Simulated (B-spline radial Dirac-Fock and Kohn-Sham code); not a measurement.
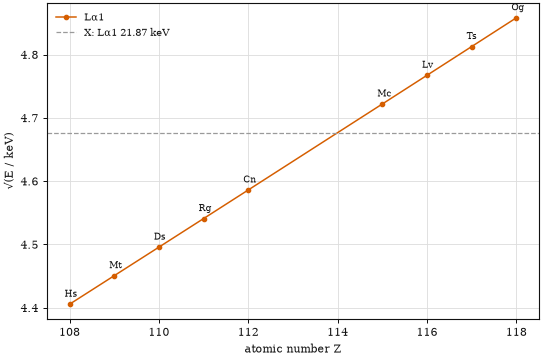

A Moseley plot: square roots of X-ray line energies of free neutral atoms against atomic number. Level of theory: Dirac–Fock ΔSCF (average of configuration, Fermi nucleus, Breit and QED terms, no correlation); calculated with a B-spline radial code.

> The dashed line marks the Lα1 energy of an element X that is left out of the plot. Which element is it?

Flerovium, Z = 114: Lα1 = 21.87 keV falls between Cn (21.03 keV) and Mc (22.30 keV), and √E is nearly linear in Z.
